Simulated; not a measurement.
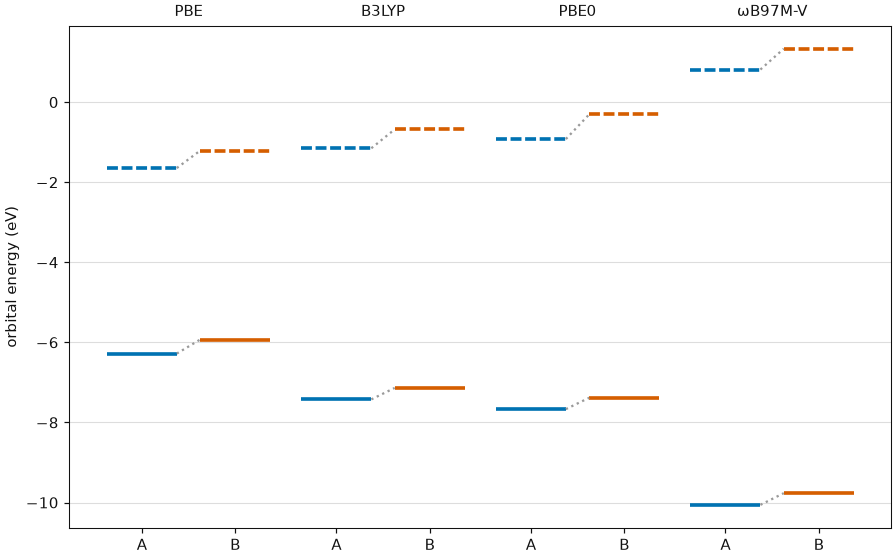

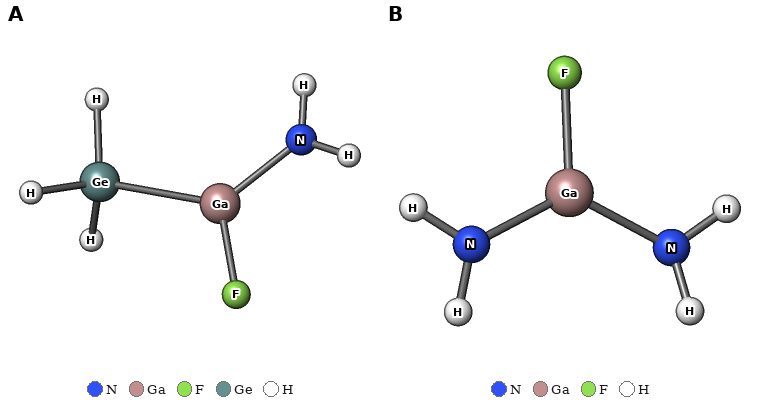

One change: A, GaGeNH₅F (SMILES [NH2][Ga]([F])[GeH3]), becomes B, GaN₂H₄F (SMILES [NH2][Ga]([NH2])[F]). GeH₃ on Ga is replaced by NH₂. HOMO (solid) and LUMO (dashed) computed in def2-TZVPP at PBE0-D4/def2-TZVP geometries, both minima by their frequencies, gas phase. Empty levels above zero depend strongly on the basis.

Q: What does the change do to HOMO and LUMO?

A: PBE: the HOMO rises by 0.35 eV, the LUMO rises by 0.43 eV, and the separation goes from 4.63 to 4.72 eV. B3LYP: the HOMO rises by 0.29 eV, the LUMO rises by 0.47 eV, and the separation goes from 6.27 to 6.46 eV. PBE0: the HOMO rises by 0.28 eV, the LUMO rises by 0.62 eV, and the separation goes from 6.75 to 7.08 eV. ωB97M-V: the HOMO rises by 0.29 eV, the LUMO rises by 0.52 eV, and the separation goes from 10.87 to 11.10 eV.

Q: Do the functionals agree on the effect?

A: They agree on the direction for both levels; the HOMO shift lies between 0.28 and 0.35 eV and the LUMO shift between 0.43 and 0.62 eV, while the separations themselves differ by up to 6.4 eV between functionals.
